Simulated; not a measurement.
# A thicker film of CaF2 (111) from two thinner ones

In a field along its normal an insulating film takes a dipole p. Written as a length, p/(ε₀AE), it should grow by 1 − 1/ε for each ångström added.

How it was computed: unnamed code, plane waves with PAW datasets (the program's set soft_2), PBE; fluorite films relaxed at a bulk in-plane lattice constant near the measured one, then held in weak fields of both signs with a dipole correction (A is the cell's area, E the outer field).

| run | distance between the outer atoms (Å) | p/(ε₀AE) (Å) |
| --- | --- | --- |
| 2 units | 4.838 | 3.754 |
| 3 units | 8.055 | 5.546 |
| 5 units | 14.481 | ? |

**Question.** What value belongs in the row marked “?”, and how far can the other rows tell?

Two rows fix a line: slope = (5.546 − 3.754) / (8.055 − 4.838) = 0.5570, intercept 1.0593. That slope means ε = 1/(1 − 0.5570) = 2.26. At 14.481 it gives 0.5570 × 14.481 + 1.0593 = 9.125 Å, beyond the rows fitted. Rounding of the rows alone allows about ±0.004 Å there; two rows can't show whether the line holds.

The run itself gives 9.136 Å: a miss of +0.011 Å, or 0.1 % of the value. The length is met to within 1 %, though ε is more sensitive than the length: the two thickest films give ε = 2.27.

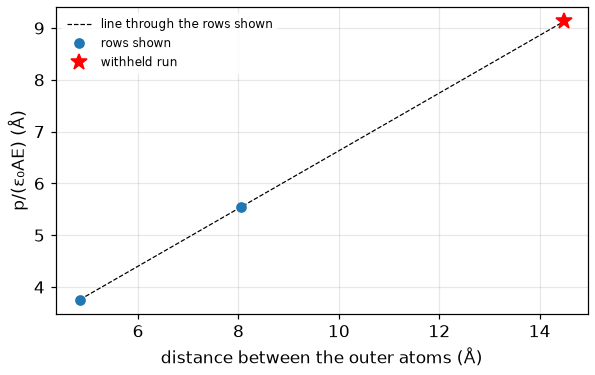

The fit and the withheld run.

Caveats: This is the electronic response alone. A unit is one step of the cut along the normal (a plane, a pair of planes or a cell), and the layers relax along it, away from their bulk spacing where the functional's lattice constant differs from the one held.

Wall times in the study that this comes from, which may hold more runs than are used here (CaF2), all on 4 threads of Arm Neoverse V1, shared host:

| run | level | atoms | k-mesh | cutoff | runs | wall time |
| --- | --- | --- | --- | --- | --- | --- |
| relaxation of atoms | PBE | 6 | 12×12×1 | 420 eV | 3 | 15 to 16 s each |
| SCF | PBE | 6 | 12×12×1 | 420 eV | 2 | 6 to 6.1 s each |
| relaxation of atoms | PBE | 9 | 12×12×1 | 420 eV | 3 | 24 to 40 s each |
| SCF | PBE | 9 | 12×12×1 | 420 eV | 2 | 11 s each |
| relaxation of atoms and DOS | PBE | 15 | 12×12×1 | 420 eV | 1 | 1.8 min |
| SCF | PBE | 15 | 12×12×1 | 420 eV | 2 | 28 s each |
| relaxation of atoms | PBE | 15 | 12×12×1 | 420 eV | 2 | 50 s each |
| SCF and bands | PBE | 3 | 10×10×10 | 420 eV | 1 | 1 s |
| align-bands (post-processing) | PBE | 15 | – | – | 2 | 0.09 to 2.6 s each |
| SCF | HSE06 | 3 | 6×6×6 | 420 eV | 1 | 5.1 s |
